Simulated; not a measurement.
# Calculations on CH₈OSi

## 1. Relaxation

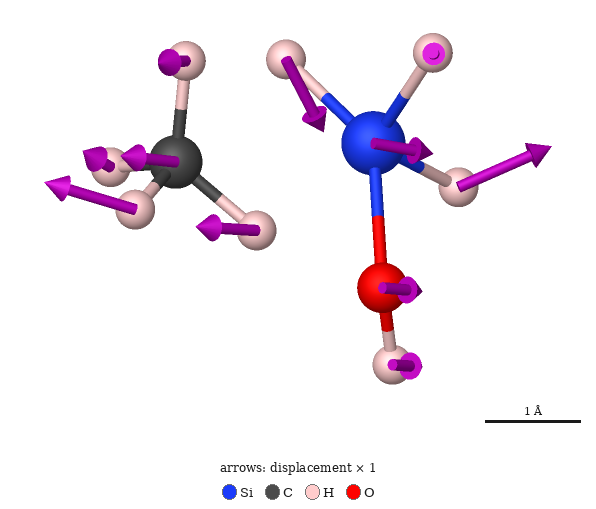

A relaxation of CH8OSi (started from a transition state, displaced along its imaginary mode). The starting structure is drawn; purple arrows show the displacements, at their true length. The two geometries are superimposed by the best rigid fit.

A ball-and-stick model, seen at a tilt.

Method: RKS PBE0-D4/def2-TZVP.

Input file:
```yaml
crystal:
  periodic: [false, false, false]
  atoms:
    - {symbol: Si, position_ang: [-0.661550, 0.789542, -0.328994]}
    - {symbol: C, position_ang: [0.593609, -0.772989, 0.898171]}
    - {symbol: H, position_ang: [-1.675717, 1.031765, -1.362056]}
    - {symbol: H, position_ang: [-1.606142, 0.409437, 0.820130]}
    - {symbol: H, position_ang: [0.015484, 2.015677, 0.156050]}
    - {symbol: H, position_ang: [0.659063, -0.518278, -0.186553]}
    - {symbol: O, position_ang: [0.489038, 0.147193, -1.484243]}
    - {symbol: H, position_ang: [-0.169619, -1.508805, 1.167099]}
    - {symbol: H, position_ang: [1.569775, -1.239271, 0.861706]}
    - {symbol: H, position_ang: [0.629763, -0.021470, 1.704882]}
    - {symbol: H, position_ang: [0.156098, -0.332903, -2.246392]}
basis:
  gaussian: {orbitals: def2-TZVP}
hamiltonian: {xc: pbe0, dispersion: d4}
relax: {f_tol: 0.005, max_steps: 200}
```

What did the optimiser do to the structure, and how much energy did it gain?

Answer. Over 24 accepted moves (30 points after the start) the energy falls by 209.7 kJ/mol. The largest force component goes from 2 to 0.0013 eV/Å. The line search rejected the trial steps at points 9, 11, 19, 21, 27, 28 of the run, counted from 0. The forces were under the threshold at step 17 (counted from 0), but the run went on from there. H3 moves most after the best rigid fit: 1.08 Å. By element the largest moves are H 1.08 Å, C 0.77 Å, Si 0.75 Å, O 0.64 Å. Some distances before and after: Si1–C2 2.350 → 3.841 Å, Si1–H6 1.864 → 3.302 Å, H6–O7 1.468 → 2.773 Å, Si1–O7 1.752 → 1.649 Å. Among the angles between lasting bonds that change: H4–Si1–O7 143.8° → 111.7°, H6–C2–H9 90.7° → 109.7°, H3–Si1–O7 92.9° → 111.4°. Among other motions, groups turn about Si1–O7 by about 25°. The run took of the order of 2.6 core-minutes on a shared host.

## 2. Relaxation

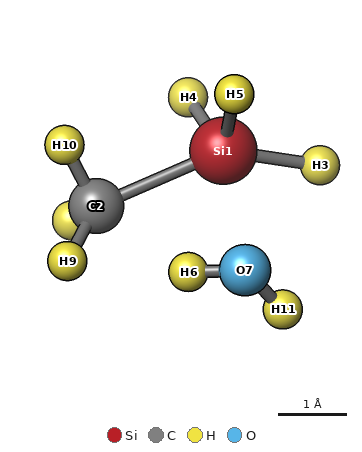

CH8OSi (started from a transition state, displaced along its imaginary mode), before the relaxation. Style: ball-and-stick. Shown at a tilt.

Method: RKS PBE0-D4/def2-TZVP.

Input
```yaml
crystal:
  periodic: [false, false, false]
  atoms:
    - {symbol: Si, position_ang: [-0.666693, 0.717938, -0.078358]}
    - {symbol: C, position_ang: [0.454232, -0.672023, 0.949483]}
    - {symbol: H, position_ang: [-1.583085, 0.944315, -1.305575]}
    - {symbol: H, position_ang: [-1.721635, 0.480256, 0.917075]}
    - {symbol: H, position_ang: [0.008315, 2.020990, 0.158457]}
    - {symbol: H, position_ang: [0.770678, -0.476567, -0.774602]}
    - {symbol: O, position_ang: [0.654677, 0.052616, -1.460912]}
    - {symbol: H, position_ang: [-0.196880, -1.505176, 1.215264]}
    - {symbol: H, position_ang: [1.461977, -1.134627, 0.756842]}
    - {symbol: H, position_ang: [0.618365, -0.040804, 1.819866]}
    - {symbol: H, position_ang: [0.199850, -0.387019, -2.197739]}
basis:
  gaussian: {orbitals: def2-TZVP}
hamiltonian: {xc: pbe0, dispersion: d4}
relax: {f_tol: 0.005, max_steps: 200}
```

Where does the relaxation end?

Answer. The largest move after the best rigid fit is that of H6, 1.70 Å. By element the largest moves are H 1.70 Å, O 0.92 Å, Si 0.53 Å, C 0.41 Å. Near-neighbour distances that change, for instance: Si1–O7 2.025 → 3.369 Å, Si1–H6 1.994 → 3.275 Å, Si1–C2 2.060 → 1.865 Å, H6–O7 0.874 → 0.960 Å. Bond angles that change, for instance: C2–Si1–H3 144.7° → 111.4°, C2–Si1–H4 86.8° → 111.4°, Si1–C2–H9 132.8° → 109.5°. After 41 accepted moves (51 points after the start) the energy has fallen by 192.0 kJ/mol. The largest force component goes from 6.8 to 0.003 eV/Å. The line search rejected the trial steps at points 8, 14, 16, 17, 25, 28, 34, 37 and more of the run, counted from 0. The forces were under the threshold at step 48 (counted from 0), but the run went on from there. The run took of the order of 4 core-minutes on a shared host.

Final geometry:

```xyz
11

Si   -0.8671    0.6107    0.4034
C     0.2251   -0.6178    1.2849
H    -1.5975   -0.0260   -0.7292
H    -1.8858    1.1888    1.3227
H    -0.0726    1.7438   -0.1505
H     0.3405   -0.5274   -2.4198
O     1.2156   -0.3615   -2.0604
H    -0.3660   -1.4422    1.6898
H     0.9585   -1.0223    0.5849
H     0.7552   -0.1418    2.1128
H     1.2938    0.5956   -2.0390
```

The end point in the same view:

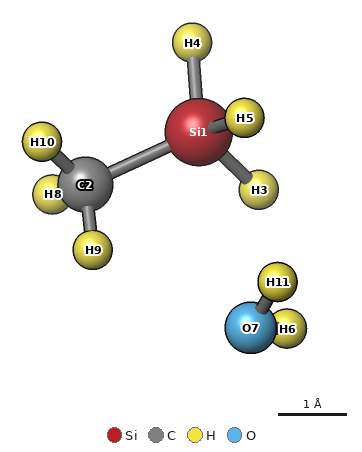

## 3. Reaction

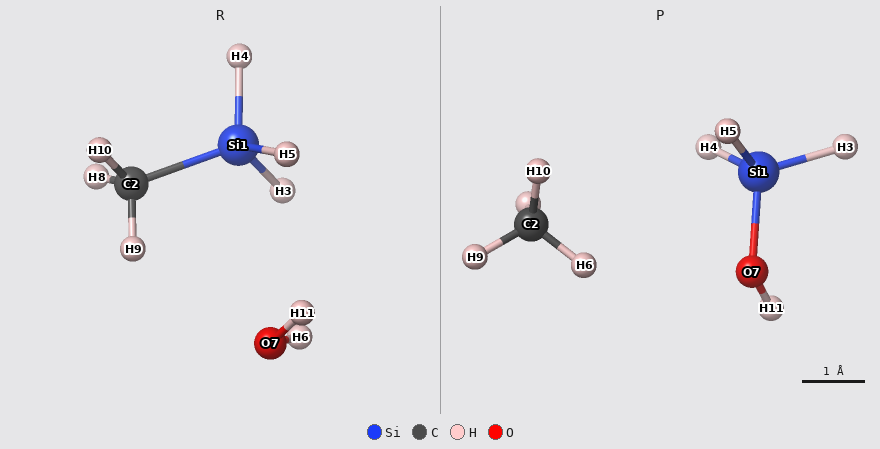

Reactant (R) and product (P) of one elementary step of CH8OSi. The picture is a ball-and-stick view, seen at a tilt.

Stationary points at PBE0-D4/def2-TZVP, single-point energies with CCSD(T)/CBS (def2-TZVPP where no basis is named). The energies are electronic, without zero-point or thermal terms, and both ends are the minima reached downhill from the saddle, with any fragments still in contact. CCSD(T)/CBS stands for a frozen-core estimate: MP2 correlation extrapolated from def2-TZVPP and def2-QZVPP, CCSD(T) minus MP2 from the smaller set.

R:
```xyz
11

Si   -0.8612    0.6137    0.4113
C     0.2393   -0.6132    1.2845
H    -1.6061   -0.0260   -0.7101
H    -1.8680    1.1971    1.3405
H    -0.0714    1.7433   -0.1563
H     0.3108   -0.5372   -2.4217
O     1.1905   -0.3715   -2.0733
H    -0.3483   -1.4351    1.6995
H     0.9637   -1.0218    0.5774
H     0.7800   -0.1350    2.1042
H     1.2705    0.5855   -2.0564
```

P:
```xyz
11

Si   -1.0742    1.1552   -0.8386
C     1.1206   -1.1100    1.3535
H    -1.9834    2.0425   -1.6157
H    -1.9153    0.1984   -0.0688
H    -0.2527    1.9647    0.0892
H     1.2479   -0.9026    0.2912
O    -0.0084    0.3744   -1.8256
H     0.1517   -1.5810    1.5197
H     1.9113   -1.7783    1.6938
H     1.1699   -0.1766    1.9143
H    -0.3676   -0.1869   -2.5134
```

What is the transition state like, and how high is the barrier?

Answer. Counted by bonded pieces, R holds CH₆Si + H₂O and P holds CH₄ + SiH₄O. From R over the saddle to P, bonds form: Si1–O7 (3.37 → 1.89 → 1.65 Å), C2–H6 (3.71 → 1.44 → 1.09 Å). Bonds break: Si1–C2 (1.87 → 2.20 → 3.84 Å), H6–O7 (0.96 → 1.17 → 2.77 Å). The saddle has one imaginary mode, 1303i cm⁻¹. With CCSD(T)/CBS the barrier is 50.4 kcal/mol from R and 70.7 kcal/mol from P, and P lies 20.2 kcal/mol below R.

Saddle geometry:

```xyz
11

Si   -0.6641    0.7537   -0.2037
C     0.5239   -0.7225    0.9238
H    -1.6294    0.9880   -1.3338
H    -1.6639    0.4448    0.8686
H     0.0119    2.0183    0.1573
H     0.7149   -0.4974   -0.4806
O     0.5719    0.0999   -1.4726
H    -0.1832   -1.5070    1.1912
H     1.5159   -1.1869    0.8093
H     0.6241   -0.0311    1.7624
H     0.1780   -0.3600   -2.2221
```

The saddle point in the same view, with dashed sticks for the bonds that form or break:

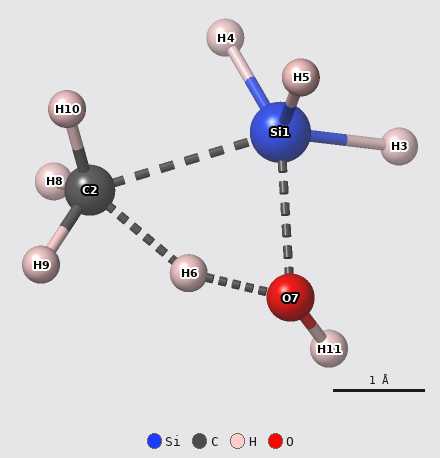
